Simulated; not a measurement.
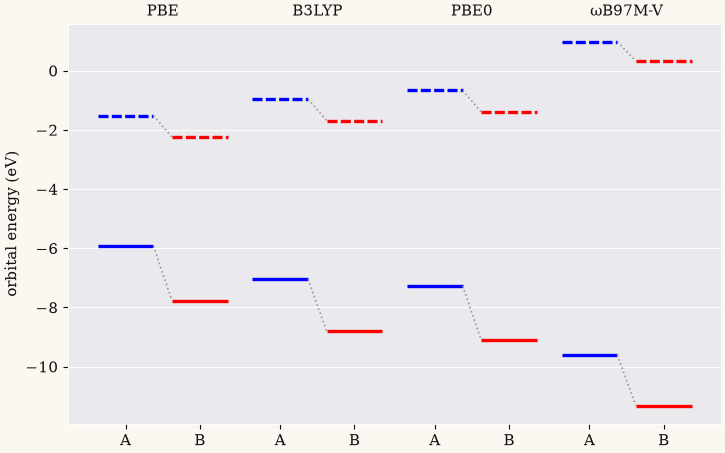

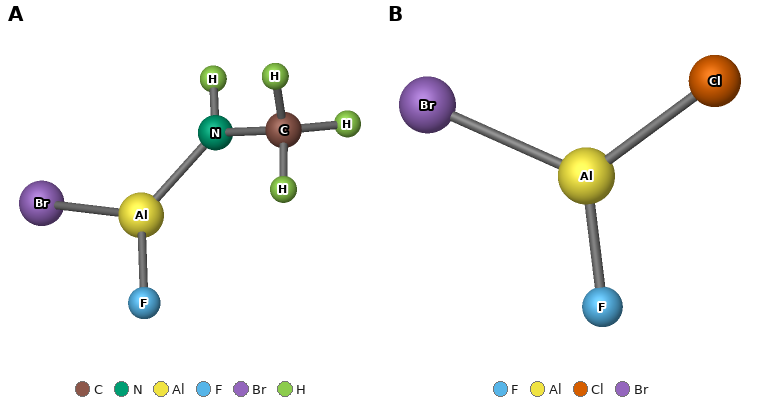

One change: A, CH₄AlBrFN (SMILES C[NH][Al]([F])[Br]), becomes B, AlBrClF (SMILES [F][Al]([Cl])[Br]). CH₄N (bound through N) on Al is replaced by Cl. HOMO (solid) and LUMO (dashed) computed in def2-TZVPP at PBE0-D4/def2-TZVP geometries, both minima by their frequencies, gas phase. Empty levels above zero depend strongly on the basis.

Q: What does the change do to HOMO and LUMO?

A: PBE: the HOMO falls by 1.85 eV, the LUMO falls by 0.74 eV, and the separation goes from 4.41 to 5.52 eV. B3LYP: the HOMO falls by 1.77 eV, the LUMO falls by 0.73 eV, and the separation goes from 6.09 to 7.12 eV. PBE0: the HOMO falls by 1.83 eV, the LUMO falls by 0.74 eV, and the separation goes from 6.61 to 7.71 eV. ωB97M-V: the HOMO falls by 1.71 eV, the LUMO falls by 0.66 eV, and the separation goes from 10.59 to 11.64 eV.

Q: Do the functionals agree on the effect?

A: They agree on the direction for both levels; the HOMO shift lies between −1.85 and −1.71 eV and the LUMO shift between −0.74 and −0.66 eV, while the separations themselves differ by up to 6.2 eV between functionals.

Caveats: one conformer of each flexible molecule.
